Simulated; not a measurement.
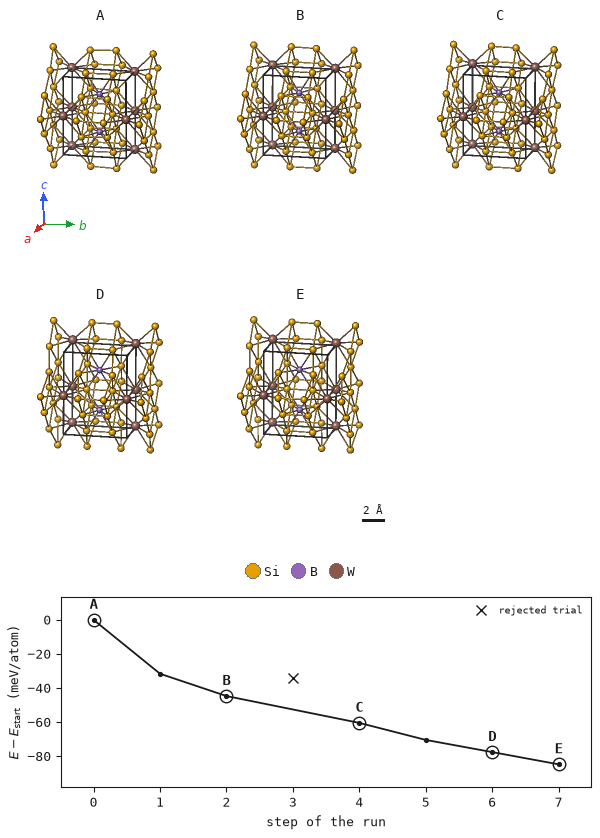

Frames of a relaxation of crystalline Si$_{4}$BW (a generated structure, set up in P1) (coarse preliminary run), marked on the history of the run. A ball-and-stick model of the cell of the calculation, seen slightly off an axis.

Method: DFT PBE, scalar-relativistic, plane waves, PAW.

The input:
```yaml
crystal:
  lattice:
    - [-3.7303167332, -0.0230112612, 0.0039459756]
    - [0.0061641053, 0.0274310927, -5.8876743585]
    - [-0.0460225224, -7.3263199364, 0.0351202381]
  atoms:
    - { symbol: Si, position: [0.4920556417, 0.2872556293, 1.0016004308] }
    - { symbol: Si, position: [0.506730128, 0.2818117351, 0.5027660523] }
    - { symbol: Si, position: [0.9926424027, 0.7027238126, 0.7415994292] }
    - { symbol: Si, position: [1.0168418483, 0.7033569662, 0.2564887413] }
    - { symbol: Si, position: [0.5032254936, 0.7132697171, 0.4958251155] }
    - { symbol: Si, position: [0.4914622408, 0.722302221, 1.0085891873] }
    - { symbol: Si, position: [0.991213058, 0.2891351027, 0.7511397962] }
    - { symbol: Si, position: [-0.0051877997, 0.2885216369, 0.2394083034] }
    - { symbol: B, position: [0.4996619786, 0.5089990442, 0.7419697889] }
    - { symbol: B, position: [0.5043699731, 0.5082011401, 0.2607665915] }
    - { symbol: W, position: [1.012665308, -0.0048072276, 1.0037184893] }
    - { symbol: W, position: [0.994319727, -0.0007697775, 0.4961280742] }
basis:
  ecutwfc: 420
kpoints:
  mp_grid: { grid: [6, 4, 4] }
hamiltonian:
  xc: pbe
scf:
  occupations: { method: gaussian, width: 0.2 }
  lower_state_search: "off"
output:
  forces: true
  stress: true
  eigenvalues: true
relax:
  adjacent_minimum: "off"
  f_tol: 0.025
  max_steps: 60
  cell: { stress_tol: 0.25 }
```

Launched with:
```bash
dft run input.yaml --threads 1 --pin off --max-ram 2560MiB --backend cpu --events-out ev --progress --plain --runs-dir out
```

Question: Describe the path.

Answer: The run was cut off at its time limit before the relaxation converged, so the last structure is only a point on the way. Over 6 accepted moves (7 points after the start) the energy falls by 84.8 meV per atom. The largest force component goes from 1.2 to 0.3 eV/Å. Pressure: 7.21 GPa at the start and 0.02 GPa at the end. The line search rejected the trial step at point 3 of the run, counted from 0. The largest move relative to the cell is that of Si3, 0.45 Å roughly along +b. Largest moves by element: Si 0.45 Å, W 0.22 Å, B 0.16 Å. The drawn cell changes as follows: a 3.730 → 3.642 Å (−2.4 %), b 5.888 → 5.949 Å (+1.0 %), c 7.327 → 7.761 Å (+5.9 %), α 90.5° → 90.1°, β 89.3° → 91.3°, γ 90.1° → 89.9°; the volume changes by +4.5 %. Near-neighbour distances that change, for instance: Si3–Si7 2.437 → 3.260 Å, Si3–Si7 (another image) 3.453 → 2.689 Å, Si3–B9 2.211 → 2.560 Å, Si7–B9 2.295 → 2.554 Å. Bond angles that change, for instance: Si3–B9–Si7 67.0° → 88.5°, Si6–B9–Si7 106.6° → 115.0°, Si1–B9–Si2 108.2° → 114.9°. The space group stays P1 (No. 1). From step 0 to 2: Si8 moves most (0.10 Å), volume +4.7 %, energy −44.7 meV per atom. From step 2 to 4: Si3 moves most (0.10 Å), volume +0.3 %, energy −15.8 meV per atom. From step 4 to 6: Si3 moves most (0.25 Å), volume −0.3 %, energy −17.1 meV per atom. From step 6 to 7: B9 moves most (0.05 Å), volume −0.3 %, energy −7.2 meV per atom.

| step | E − E(0), meV/atom | largest force component, eV/Å | pressure, GPa | volume, Å³/atom | note |
| --- | --- | --- | --- | --- | --- |
| 0 | 0.00 | 1.2283 | 7.21 | 13.408 |  |
| 1 | -31.60 | 0.5296 | 0.78 | 13.874 |  |
| 2 | -44.69 | 0.6731 | -0.37 | 14.042 |  |
| 3 | -34.11 | 1.6914 | -0.96 | 14.353 | rejected |
| 4 | -60.45 | 0.5419 | -0.49 | 14.090 |  |
| 5 | -70.43 | 0.4400 | -0.18 | 14.094 |  |
| 6 | -77.58 | 0.4279 | -0.25 | 14.052 |  |
| 7 | -84.76 | 0.3041 | 0.02 | 14.009 |  |

Run time: the PBE cell relaxation behind this (12 atoms in its input) was stopped at its time limit after 9.5 min of wall time on one thread of AMD EPYC (Zen 3), with a peak memory of 0.58 GiB. The host was shared, and the program was a development build.
